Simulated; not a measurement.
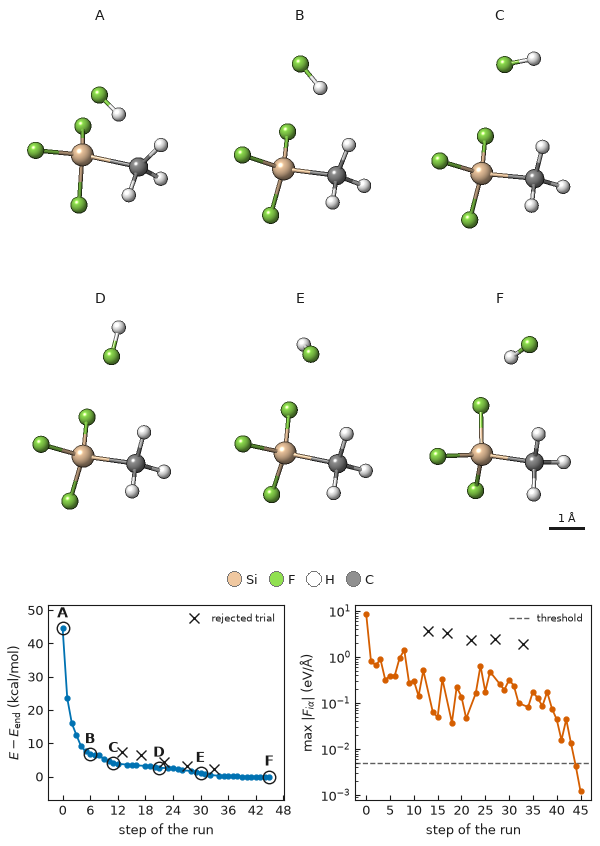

Frames of a relaxation of CH4F4Si (started from a transition state, displaced along its imaginary mode), marked on the history of the run. Style: ball-and-stick. Shown at a tilt.

These are results of RKS PBE0-D4/def2-TZVP, not measurements.

The input:
```yaml
crystal:
  periodic: [false, false, false]
  atoms:
    - {symbol: Si, position_ang: [-0.581979, 0.298279, -0.663257]}
    - {symbol: F, position_ang: [1.384111, 0.811278, -0.744018]}
    - {symbol: F, position_ang: [-0.342478, -0.313968, -2.113221]}
    - {symbol: F, position_ang: [-2.009695, -0.266829, -0.315814]}
    - {symbol: F, position_ang: [-0.853936, 1.865411, -0.682195]}
    - {symbol: H, position_ang: [1.250962, 0.341428, -0.079613]}
    - {symbol: C, position_ang: [0.235075, -0.523732, 0.885930]}
    - {symbol: H, position_ang: [-0.357476, -0.105762, 1.699130]}
    - {symbol: H, position_ang: [1.283330, -0.529626, 1.276198]}
    - {symbol: H, position_ang: [-0.008013, -1.576480, 0.736761]}
basis:
  gaussian: {orbitals: def2-TZVP}
hamiltonian: {xc: pbe0, dispersion: d4}
relax: {f_tol: 0.005, max_steps: 200}
```

Launched with:
```bash
dft run in.yaml --threads 8 --pin off --events-out ev --progress --plain --max-ram 19148MiB
```

> What happens along the run?

Over 40 accepted moves (45 points after the start) the energy falls by 44.5 kcal/mol. The largest force component goes from 8.8 to 0.0012 eV/Å. The line search rejected the trial steps at points 13, 17, 22, 27, 33 of the run, counted from 0. H6 moves most after the best rigid fit: 1.49 Å. By element the largest moves are H 1.49 Å, F 1.32 Å, Si 0.49 Å, C 0.39 Å. Some distances before and after: H6–C7 1.647 → 3.258 Å, Si1–F2 2.034 → 3.590 Å, Si1–H6 1.924 → 2.976 Å, Si1–C7 1.935 → 1.822 Å. Bond angles that change, for instance: Si1–C7–H9 132.6° → 110.1°, F4–Si1–C7 93.1° → 113.1°, F3–Si1–C7 120.2° → 110.9°. From step 0 to 6: F2 moves most (0.97 Å), energy −37.8 kcal/mol. From step 6 to 11: H6 moves most (0.99 Å), energy −2.67 kcal/mol. From step 11 to 21: H6 moves most (0.66 Å), energy −1.40 kcal/mol. From step 21 to 30: H6 moves most (0.86 Å), energy −1.59 kcal/mol. From step 30 to 45: F2 moves most (0.65 Å), energy −1.08 kcal/mol.

Cost: the PBE0-D4/def2-TZVP run behind this (10 atoms in its input) took 6 min of wall time on 8 threads of Intel Xeon at 2.5 GHz. The host was shared with other jobs. The program was a development build.
